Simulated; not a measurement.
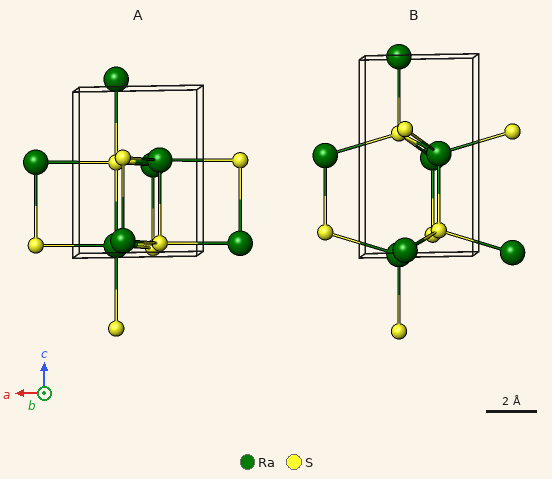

Two geometries of crystalline RaS (built on the wurtzite type) (coarse preliminary run), drawn at one scale. One is the start of a relaxation, the other its converged end. Style: ball-and-stick. Shown: the cell of the calculation, from a free direction.

Theory: DFT PBEsol, scalar-relativistic, plane waves, PAW. (plane-wave cutoff 600 eV; k-point mesh 4 × 4 × 2; occupations gaussian; smearing width 0.05 eV; no spin polarisation; cell relaxed at fixed volume; force threshold 0.04 eV/Å; at most 40 steps)

**Which of the two is the end point?**

Structure A is the relaxed one. Case: volume 45.779 Å^3/atom. Over 6 accepted moves (8 points after the start) the energy falls by 62.1 meV per atom. Largest force component: 0.066 eV/Å at the start, 0.0026 eV/Å at the end. The pressure goes from −0.26 to −2.21 GPa. The line search rejected the trial step at point 6 of the run. At 1 point the geometry stayed and the basis and grid were re-selected for the new cell (energy shift of less than 0.05 meV per atom at most each time). The largest moves relative to the cell, 0.38 Å, are those of Ra and S atoms. By element the largest moves are S 0.38 Å, Ra 0.38 Å. The drawn cell changes at constant volume: a = b 5.148 → 5.619 Å (+9.1 %), c 7.978 → 6.698 Å (−16.0 %). Among the contacts that change: Ra–S 4.883 → 3.346 Å, Ra–S 3.095 → 3.351 Å, Ra–S 3.104 → 3.244 Å. New bonds form: Ra–S (4.88 → 3.35 Å). Among the angles between lasting bonds that change: Ra–S–Ra 106.7° → 90.0°, S–Ra–S 106.7° → 90.0°, Ra–S–Ra 112.1° → 120.0°. The space group (tolerance 0.01 Å) goes from P6_3mc (No. 186) to P6_3/mmc (No. 194). Cost: 7.6 s on 4 threads of AMD EPYC 9R45 96-Core Processor (Zen 5), with other jobs on the host, peak memory 0.93 GiB.
